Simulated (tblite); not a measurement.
**Geometry relaxation of C₃H₁₆Si₄ (part 1 of 2)**

System: C₃H₁₆Si₄.
Method: GFN2-xTB geometry optimisation, gas phase (tblite 0.8.0).

It belongs to a series of runs on one base structure; here: constitutional isomer.

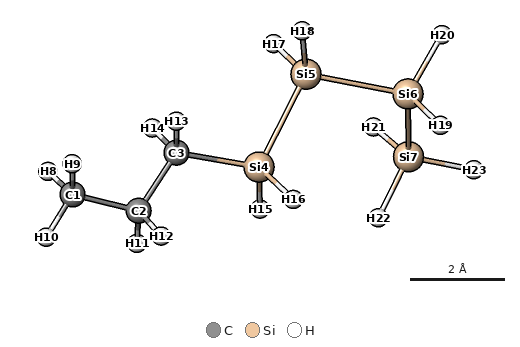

Figure 1. The structure as given in the input (ball-and-stick view, seen at a tilt; atoms are numbered from 1 in the order of the input).

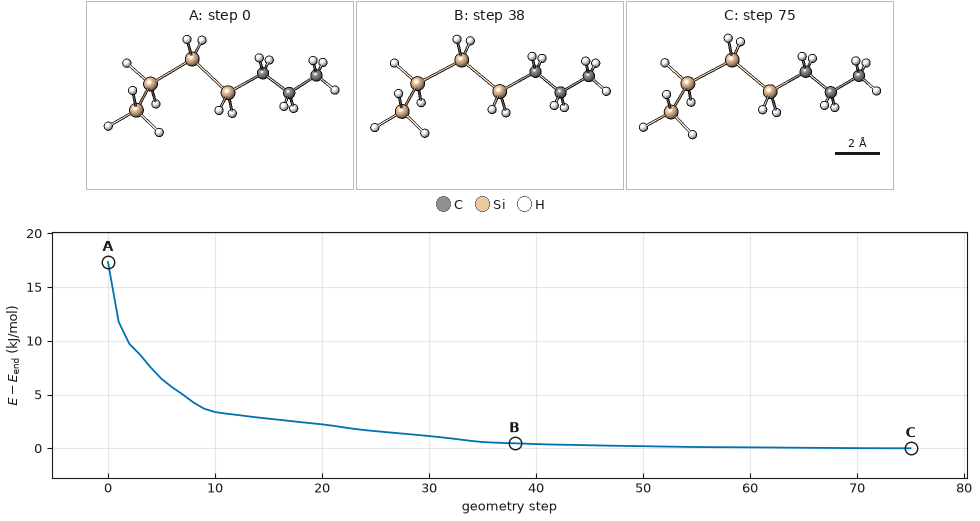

Figure 2. Frames of the relaxation (ball-and-stick view, seen at an oblique angle) above the curves, on which the letters mark them (steps are counted from 0).

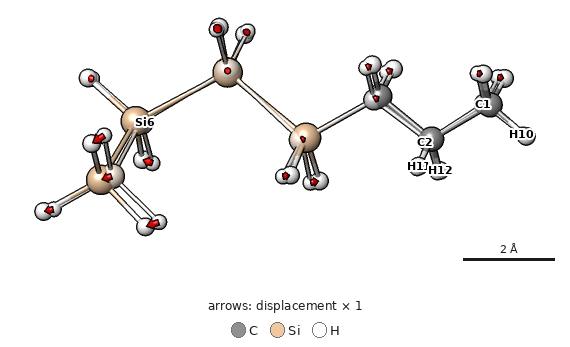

Figure 3. Start (faint) and end (solid) with the displacements as red arrows, at true length (ball-and-stick view, seen at an oblique angle). The two geometries are laid on each other by the best rigid fit. The largest move after the best rigid fit is that of H21, 0.33 Å. Largest moves by element: H 0.33 Å, Si 0.25 Å, C 0.15 Å. Among the contacts that change: C3–Si4 1.864 → 1.905 Å, Si7–H23 1.498 → 1.464 Å, Si4–Si5 2.290 → 2.317 Å, Si6–H19 1.496 → 1.474 Å. Among the angles that change: Si5–Si6–Si7 107.3° → 115.1°, Si4–Si5–Si6 108.2° → 113.7°, H19–Si6–H20 107.6° → 102.6°. The energy falls by 17.3 kJ/mol in 75 geometry steps. The largest force component goes from 0.93 to 0.008 eV/Å. (Atoms are counted from 1 in the order of the input.)

These pictures come from the run below.

## Input file
```
{"job": {"kind": "relax", "xc": "GFN2-xTB", "basis": "xTB"}, "charge": 0, "multiplicity": 1}
C     -4.175800    -0.845600     0.374000
C     -2.853200    -0.296900     0.851400
C     -1.778500    -0.356800    -0.240300
Si    -0.099700     0.297700     0.236400
Si     1.331100     0.110800    -1.541500
Si     3.344800     1.006300    -0.934000
Si     4.158700    -0.254800     0.801800
H     -4.086300    -1.881400     0.060800
H     -4.556200    -0.260100    -0.468500
H     -4.930800    -0.798000     1.182400
H     -2.524300    -0.889200     1.727500
H     -2.990400     0.727400     1.208400
H     -2.148500     0.226000    -1.095300
H     -1.674900    -1.390900    -0.586700
H      0.427100    -0.495600     1.385700
H     -0.205400     1.710800     0.685900
H      1.490100    -1.312000    -1.940900
H      0.770800     0.844200    -2.716800
H      3.182300     2.434200    -0.517500
H      4.299900     0.975900    -2.078400
H      4.248900    -1.680000     0.409400
H      3.251000    -0.154200     1.980300
H      5.514700     0.219700     1.226200
```

The first line tells a small driver script what to run in tblite; the rest is the geometry in Å.

Launched with:
```bash
OMP_NUM_THREADS=1 python <driver script> task.json out
```

## Output
```
step      E/eV     max force
  0    -583.62214    0.936
  1    -583.67977    0.379
  2    -583.70109    0.240
  3    -583.71148    0.222
  4    -583.72389    0.293
  5    -583.73480    0.310
  6    -583.74291    0.239
  7    -583.74994    0.228
  8    -583.75766    0.276
  9    -583.76363    0.209
 10    -583.76679    0.113
 11    -583.76829    0.094
 12    -583.76948    0.092
 13    -583.77080    0.107
 14    -583.77205    0.088
 15    -583.77317    0.077
 16    -583.77426    0.094
 17    -583.77541    0.089
 18    -583.77654    0.089
 19    -583.77758    0.097
 20    -583.77867    0.091
 21    -583.77998    0.087
 22    -583.78151    0.086
 23    -583.78300    0.078
 24    -583.78422    0.081
 25    -583.78522    0.079
 26    -583.78617    0.069
 27    -583.78708    0.065
 28    -583.78801    0.059
 29    -583.78896    0.064
 30    -583.78994    0.068
 31    -583.79100    0.070
 32    -583.79216    0.067
 33    -583.79343    0.081
 34    -583.79470    0.094
 35    -583.79568    0.064
 36    -583.79626    0.046
 37    -583.79662    0.043
 38    -583.79693    0.048
 39    -583.79728    0.047
 40    -583.79766    0.040
 41    -583.79798    0.038
 42    -583.79821    0.028
 43    -583.79840    0.027
 44    -583.79859    0.040
 45    -583.79882    0.048
 46    -583.79904    0.039
 47    -583.79923    0.033
 48    -583.79939    0.028
 49    -583.79955    0.029
 50    -583.79973    0.031
 51    -583.79990    0.031
 52    -583.80007    0.033
 53    -583.80023    0.027
 54    -583.80040    0.033
 55    -583.80054    0.027
 56    -583.80062    0.017
 57    -583.80068    0.013
 58    -583.80073    0.016
 59    -583.80078    0.018
 60    -583.80085    0.020
 61    -583.80091    0.018
 62    -583.80099    0.021
 63    -583.80108    0.024
 64    -583.80117    0.023
 65    -583.80126    0.024
 66    -583.80133    0.020
 67    -583.80139    0.017
 68    -583.80146    0.020
 69    -583.80153    0.021
 70    -583.80159    0.017
 71    -583.80164    0.012
 72    -583.80167    0.012
 73    -583.80170    0.013
 74    -583.80172    0.010
 75    -583.80174    0.009
```

## Trajectory as extended XYZ (Å, eV, eV/Å), 21 of the 76 frames kept, from step=0 to step=75
```
23
Properties=species:S:1:pos:R:3:forces:R:3 step=0 energy=-583.62214
C    -4.1758   -0.8456    0.3740   -0.8310   0.1250   0.1700
C    -2.8532   -0.2969    0.8514    0.5010  -0.2890   0.4900
C    -1.7785   -0.3568   -0.2403   -0.9280  -0.0130  -0.1180
Si   -0.0997    0.2977    0.2364    0.6240   0.2370   0.6560
Si    1.3311    0.1108   -1.5415   -0.2570   0.0890  -0.5440
Si    3.3448    1.0063   -0.9340    0.3840   0.2790  -0.1900
Si    4.1587   -0.2548    0.8018    0.3890   0.0840   0.4420
H    -4.0863   -1.8814    0.0608    0.0400  -0.0520  -0.0320
H    -4.5562   -0.2601   -0.4685    0.0610  -0.1120   0.1010
H    -4.9308   -0.7980    1.1824    0.3540  -0.0350  -0.3890
H    -2.5243   -0.8892    1.7275   -0.0210   0.2000  -0.3290
H    -2.9904    0.7274    1.2084    0.0890   0.0090  -0.1440
H    -2.1485    0.2260   -1.0953    0.0480  -0.1700   0.0460
H    -1.6749   -1.3909   -0.5867   -0.0980   0.0980   0.0310
H     0.4271   -0.4956    1.3857   -0.2070   0.2370  -0.1830
H    -0.2054    1.7108    0.6859   -0.0460  -0.2980  -0.0040
H     1.4901   -1.3120   -1.9409   -0.0570   0.2930  -0.0590
H     0.7708    0.8442   -2.7168    0.1080  -0.3500   0.1750
H     3.1823    2.4342   -0.5175    0.1220  -0.3790  -0.2230
H     4.2999    0.9759   -2.0784   -0.1680   0.1890   0.2790
H     4.2489   -1.6800    0.4094    0.0360   0.2740   0.1770
H     3.2510   -0.1542    1.9803    0.3350  -0.0970  -0.3070
H     5.5147    0.2197    1.2262   -0.4770  -0.3190  -0.0460
23
Properties=species:S:1:pos:R:3:forces:R:3 step=4 energy=-583.72389
C    -4.1925   -0.8458    0.3781   -0.0190   0.0010   0.0220
C    -2.8559   -0.3049    0.8621    0.0990   0.0240  -0.0090
C    -1.8009   -0.3531   -0.2351    0.0570   0.0030  -0.0590
Si   -0.0841    0.3012    0.2561   -0.1390  -0.0540  -0.1700
Si    1.3237    0.1231   -1.5614    0.0700   0.0760   0.1760
Si    3.3637    1.0061   -0.9393   -0.0810  -0.1770   0.0180
Si    4.1762   -0.2453    0.8148   -0.0760   0.0550  -0.1820
H    -4.0877   -1.8799    0.0601   -0.0210  -0.0440  -0.0110
H    -4.5555   -0.2634   -0.4656   -0.0200   0.0120  -0.0140
H    -4.9293   -0.7999    1.1745   -0.0850  -0.0170   0.0220
H    -2.5158   -0.8883    1.7207    0.0050  -0.0120   0.0000
H    -2.9801    0.7263    1.1974   -0.0100   0.0340   0.0120
H    -2.1547    0.2174   -1.0987   -0.0420  -0.0160   0.0360
H    -1.6881   -1.3836   -0.5836   -0.0570   0.0020   0.0290
H     0.4133   -0.4820    1.3868   -0.0230  -0.0130   0.1470
H    -0.2108    1.6949    0.6934   -0.0410   0.0250   0.0980
H     1.4837   -1.2864   -1.9515   -0.0300   0.0540  -0.1000
H     0.7712    0.8175   -2.7202   -0.0900  -0.0430  -0.2090
H     3.1956    2.4088   -0.5389    0.0670   0.0340  -0.0720
H     4.2971    0.9987   -2.0635    0.1420   0.1330  -0.0730
H     4.2546   -1.6545    0.4286    0.0570  -0.0290   0.0600
H     3.2782   -0.1631    1.9620   -0.0010  -0.0150   0.1100
H     5.4933    0.1938    1.2332    0.2380  -0.0330   0.1680
23
Properties=species:S:1:pos:R:3:forces:R:3 step=8 energy=-583.75766
C    -4.1982   -0.8470    0.3837    0.0250   0.0020  -0.0070
C    -2.8538   -0.3039    0.8642   -0.1180  -0.0010  -0.0100
C    -1.8087   -0.3536   -0.2404   -0.0490  -0.0500   0.0040
Si   -0.0978    0.2951    0.2505    0.0220   0.0400   0.1330
Si    1.3209    0.1480   -1.5584   -0.1370  -0.0410  -0.1850
Si    3.3704    0.9843   -0.9535    0.1140   0.1590  -0.1110
Si    4.1908   -0.2290    0.8067    0.1580  -0.0960   0.2050
H    -4.0947   -1.8828    0.0599   -0.0070   0.0460   0.0390
H    -4.5591   -0.2643   -0.4633    0.0010  -0.0090   0.0400
H    -4.9461   -0.8050    1.1739    0.0440   0.0020  -0.0140
H    -2.5071   -0.8907    1.7181   -0.0260   0.0300   0.0050
H    -2.9742    0.7307    1.1936   -0.0330  -0.0220   0.0500
H    -2.1724    0.2117   -1.0993   -0.0380   0.0390  -0.0470
H    -1.7100   -1.3850   -0.5783    0.0100  -0.1020  -0.0540
H     0.3923   -0.4695    1.4126   -0.0670   0.0280  -0.0590
H    -0.2257    1.6839    0.7204   -0.0450  -0.0190   0.0190
H     1.4722   -1.2535   -1.9816    0.0030  -0.0190  -0.0170
H     0.7553    0.7826   -2.7610   -0.0010  -0.0050   0.0230
H     3.2213    2.3951   -0.5716    0.0080   0.0580   0.0110
H     4.3249    1.0455   -2.0650    0.0670  -0.0030  -0.0400
H     4.2730   -1.6462    0.4553    0.0430  -0.0710  -0.0170
H     3.3012   -0.1719    1.9698    0.0120   0.0470   0.0060
H     5.5208    0.1630    1.2738    0.0140  -0.0130   0.0270
23
Properties=species:S:1:pos:R:3:forces:R:3 step=11 energy=-583.76829
C    -4.1999   -0.8467    0.3858   -0.0260  -0.0020  -0.0050
C    -2.8586   -0.3032    0.8640   -0.0240  -0.0160  -0.0030
C    -1.8158   -0.3592   -0.2447    0.0030   0.0080   0.0210
Si   -0.1038    0.2962    0.2557   -0.0150   0.0070  -0.0550
Si    1.3100    0.1533   -1.5695    0.0540  -0.0020   0.0010
Si    3.3808    0.9883   -0.9672    0.0590  -0.0200   0.0710
Si    4.2083   -0.2323    0.8180    0.0120  -0.0220  -0.0230
H    -4.0977   -1.8813    0.0635    0.0080  -0.0050   0.0130
H    -4.5610   -0.2646   -0.4596   -0.0180   0.0150  -0.0080
H    -4.9483   -0.8065    1.1733    0.0040   0.0140   0.0410
H    -2.5087   -0.8880    1.7176   -0.0260   0.0030   0.0160
H    -2.9775    0.7305    1.1986   -0.0220  -0.0270   0.0000
H    -2.1815    0.2128   -1.1017    0.0030  -0.0400   0.0030
H    -1.7165   -1.3948   -0.5816   -0.0150   0.0350  -0.0220
H     0.3789   -0.4646    1.4180   -0.0310  -0.0220  -0.0200
H    -0.2364    1.6805    0.7328   -0.0490   0.0100   0.0070
H     1.4686   -1.2468   -1.9945    0.0010  -0.0360   0.0010
H     0.7472    0.7730   -2.7769   -0.0340   0.0460  -0.0090
H     3.2309    2.4001   -0.5807    0.0060   0.0260   0.0090
H     4.3448    1.0610   -2.0728    0.0310  -0.0260  -0.0150
H     4.2848   -1.6542    0.4619    0.0380   0.0240   0.0120
H     3.3078   -0.1689    1.9770    0.0540   0.0420  -0.0450
H     5.5387    0.1531    1.2933   -0.0130  -0.0130   0.0120
23
Properties=species:S:1:pos:R:3:forces:R:3 step=15 energy=-583.77317
C    -4.2067   -0.8468    0.3868    0.0070  -0.0010   0.0200
C    -2.8649   -0.3061    0.8642    0.0200   0.0120   0.0100
C    -1.8206   -0.3606   -0.2436   -0.0100   0.0010  -0.0260
Si   -0.1080    0.2992    0.2472    0.0170   0.0050  -0.0140
Si    1.3184    0.1562   -1.5768    0.0370   0.0190   0.0110
Si    3.3990    0.9888   -0.9620   -0.0360   0.0160  -0.0600
Si    4.2219   -0.2365    0.8178    0.0250   0.0330  -0.0260
H    -4.0989   -1.8819    0.0680   -0.0400  -0.0020  -0.0040
H    -4.5671   -0.2625   -0.4585   -0.0220  -0.0240   0.0250
H    -4.9483   -0.8040    1.1815   -0.0110  -0.0010  -0.0100
H    -2.5166   -0.8872    1.7209   -0.0150  -0.0260  -0.0020
H    -2.9853    0.7255    1.2009   -0.0110   0.0260  -0.0080
H    -2.1863    0.2054   -1.1030   -0.0290   0.0250  -0.0100
H    -1.7226   -1.3929   -0.5878    0.0030  -0.0200   0.0180
H     0.3641   -0.4669    1.4131   -0.0160  -0.0050  -0.0450
H    -0.2542    1.6795    0.7391   -0.0290  -0.0210  -0.0240
H     1.4670   -1.2503   -1.9998    0.0010   0.0390   0.0150
H     0.7374    0.7785   -2.7822    0.0330   0.0000   0.0700
H     3.2380    2.4058   -0.5831    0.0260  -0.0460   0.0000
H     4.3599    1.0612   -2.0767   -0.0140  -0.0260   0.0490
H     4.3006   -1.6558    0.4671    0.0280  -0.0330  -0.0060
H     3.3225   -0.1566    1.9712   -0.0080   0.0240   0.0090
H     5.5461    0.1455    1.3058    0.0440   0.0040   0.0080
23
Properties=species:S:1:pos:R:3:forces:R:3 step=19 energy=-583.77758
C    -4.2121   -0.8477    0.3921   -0.0140  -0.0050  -0.0040
C    -2.8681   -0.3064    0.8653   -0.0310  -0.0050  -0.0240
C    -1.8268   -0.3609   -0.2481   -0.0180  -0.0010  -0.0010
Si   -0.1107    0.3022    0.2333   -0.0550  -0.0160   0.0130
Si    1.3333    0.1626   -1.5775   -0.0810  -0.0130   0.0510
Si    3.4085    0.9893   -0.9666    0.0220  -0.0440   0.0420
Si    4.2409   -0.2347    0.8121    0.0220  -0.0220   0.0420
H    -4.1105   -1.8831    0.0719   -0.0190  -0.0020   0.0120
H    -4.5790   -0.2659   -0.4514   -0.0100   0.0030   0.0020
H    -4.9514   -0.8020    1.1884   -0.0080  -0.0100   0.0100
H    -2.5270   -0.8920    1.7227    0.0320   0.0210  -0.0310
H    -2.9943    0.7260    1.2006    0.0300  -0.0120  -0.0070
H    -2.1988    0.2037   -1.1063   -0.0250   0.0040   0.0020
H    -1.7281   -1.3945   -0.5889   -0.0060  -0.0020   0.0120
H     0.3470   -0.4717    1.3968    0.0230  -0.0170  -0.0090
H    -0.2792    1.6742    0.7378   -0.0010   0.0060  -0.0300
H     1.4666   -1.2438   -2.0007    0.0200   0.0180   0.0050
H     0.7367    0.7864   -2.7700    0.0320   0.0300   0.0020
H     3.2515    2.4019   -0.5844    0.0170   0.0160   0.0090
H     4.3732    1.0538   -2.0711    0.0360  -0.0110  -0.0380
H     4.3234   -1.6611    0.4715    0.0090   0.0520   0.0090
H     3.3368   -0.1383    1.9645    0.0140  -0.0010  -0.0330
H     5.5634    0.1395    1.3180    0.0100   0.0080  -0.0340
23
Properties=species:S:1:pos:R:3:forces:R:3 step=22 energy=-583.78151
C    -4.2206   -0.8494    0.3970   -0.0650   0.0060   0.0040
C    -2.8762   -0.3073    0.8624    0.0350  -0.0140   0.0040
C    -1.8379   -0.3616   -0.2538   -0.0570  -0.0170  -0.0180
Si   -0.1235    0.3023    0.2247   -0.0640  -0.0070   0.0310
Si    1.3324    0.1670   -1.5678    0.0430   0.0300   0.0480
Si    3.4205    0.9828   -0.9661    0.0370  -0.0240   0.0290
Si    4.2643   -0.2353    0.8145   -0.0150   0.0610  -0.0590
H    -4.1265   -1.8847    0.0777    0.0150  -0.0320   0.0040
H    -4.5929   -0.2694   -0.4437   -0.0190   0.0310  -0.0370
H    -4.9563   -0.8022    1.1960   -0.0190  -0.0030   0.0350
H    -2.5300   -0.8929    1.7176    0.0300   0.0180  -0.0160
H    -2.9968    0.7253    1.1986    0.0030  -0.0100  -0.0060
H    -2.2166    0.2039   -1.1097    0.0030  -0.0470   0.0040
H    -1.7344   -1.3976   -0.5872   -0.0340   0.0260  -0.0270
H     0.3358   -0.4798    1.3785    0.0370  -0.0300   0.0460
H    -0.3032    1.6700    0.7293    0.0100   0.0450  -0.0050
H     1.4706   -1.2329   -1.9998    0.0140  -0.0380  -0.0090
H     0.7448    0.8000   -2.7555    0.0090   0.0550  -0.0550
H     3.2687    2.3985   -0.5838    0.0230  -0.0200  -0.0040
H     4.3910    1.0436   -2.0709   -0.0230  -0.0120   0.0000
H     4.3471   -1.6577    0.4769    0.0060  -0.0290   0.0030
H     3.3516   -0.1212    1.9529   -0.0230  -0.0180   0.0450
H     5.5835    0.1363    1.3222    0.0530   0.0280  -0.0150
23
Properties=species:S:1:pos:R:3:forces:R:3 step=26 energy=-583.78617
C    -4.2386   -0.8510    0.4034    0.0220  -0.0010   0.0130
C    -2.8871   -0.3105    0.8589   -0.0350   0.0010  -0.0020
C    -1.8583   -0.3656   -0.2627    0.0300  -0.0060  -0.0020
Si   -0.1467    0.3010    0.2226    0.0570   0.0020  -0.0040
Si    1.3373    0.1771   -1.5530    0.0000  -0.0020  -0.0480
Si    3.4394    0.9737   -0.9638   -0.0280   0.0140  -0.0200
Si    4.2917   -0.2285    0.8130    0.0140  -0.0350   0.0530
H    -4.1438   -1.8889    0.0864   -0.0100   0.0300   0.0090
H    -4.6129   -0.2698   -0.4384   -0.0090  -0.0210   0.0370
H    -4.9662   -0.8030    1.2106   -0.0130   0.0050  -0.0080
H    -2.5272   -0.8924    1.7099   -0.0160  -0.0180   0.0120
H    -2.9999    0.7228    1.1949   -0.0310  -0.0010   0.0000
H    -2.2393    0.1964   -1.1173   -0.0100  -0.0120  -0.0400
H    -1.7501   -1.4002   -0.5930   -0.0390  -0.0300  -0.0480
H     0.3287   -0.4934    1.3658   -0.0140   0.0240   0.0220
H    -0.3290    1.6733    0.7187    0.0110  -0.0010   0.0130
H     1.4777   -1.2232   -1.9993   -0.0040   0.0340   0.0140
H     0.7600    0.8250   -2.7452    0.0500   0.0060   0.0230
H     3.2948    2.3897   -0.5844    0.0250   0.0080  -0.0010
H     4.4065    1.0290   -2.0709   -0.0230  -0.0130  -0.0180
H     4.3757   -1.6563    0.4852   -0.0020   0.0220   0.0180
H     3.3674   -0.1060    1.9465    0.0380  -0.0280   0.0070
H     5.6154    0.1383    1.3223   -0.0140   0.0240  -0.0280
23
Properties=species:S:1:pos:R:3:forces:R:3 step=30 energy=-583.78994
C    -4.2524   -0.8522    0.4131   -0.0080  -0.0040  -0.0020
C    -2.8977   -0.3135    0.8557    0.0480   0.0010  -0.0130
C    -1.8711   -0.3715   -0.2732   -0.0120  -0.0040  -0.0110
Si   -0.1548    0.2998    0.2185   -0.0470  -0.0230  -0.0440
Si    1.3445    0.1867   -1.5482   -0.0150   0.0100   0.0500
Si    3.4502    0.9678   -0.9632    0.0290  -0.0110   0.0440
Si    4.3154   -0.2268    0.8188   -0.0200   0.0220  -0.0410
H    -4.1604   -1.8883    0.0958   -0.0140  -0.0360   0.0000
H    -4.6337   -0.2736   -0.4261   -0.0110   0.0120  -0.0020
H    -4.9780   -0.8021    1.2223    0.0160   0.0010   0.0090
H    -2.5305   -0.8956    1.7051   -0.0330   0.0090  -0.0130
H    -3.0114    0.7200    1.1914    0.0060  -0.0040  -0.0040
H    -2.2584    0.1848   -1.1316    0.0330   0.0200   0.0390
H    -1.7746   -1.4072   -0.6106    0.0120   0.0190   0.0310
H     0.3199   -0.4980    1.3626   -0.0330   0.0510  -0.0080
H    -0.3462    1.6752    0.7129    0.0180  -0.0630   0.0010
H     1.4830   -1.2097   -1.9959   -0.0060  -0.0160  -0.0180
H     0.7867    0.8519   -2.7345    0.0110   0.0220  -0.0400
H     3.3243    2.3849   -0.5848    0.0150   0.0260  -0.0030
H     4.4106    1.0114   -2.0762   -0.0170  -0.0120  -0.0220
H     4.3993   -1.6532    0.4966    0.0070  -0.0230   0.0110
H     3.3898   -0.1023    1.9480    0.0290  -0.0210   0.0480
H     5.6407    0.1494    1.3136   -0.0080   0.0240  -0.0100
```

Run time: the GFN2-xTB geometry optimisation behind this (23 atoms in its input) took 0.89 s of wall time on one thread of Arm Neoverse V1, with a peak memory of 0.17 GiB. The host was shared with other jobs, which can slow a run.
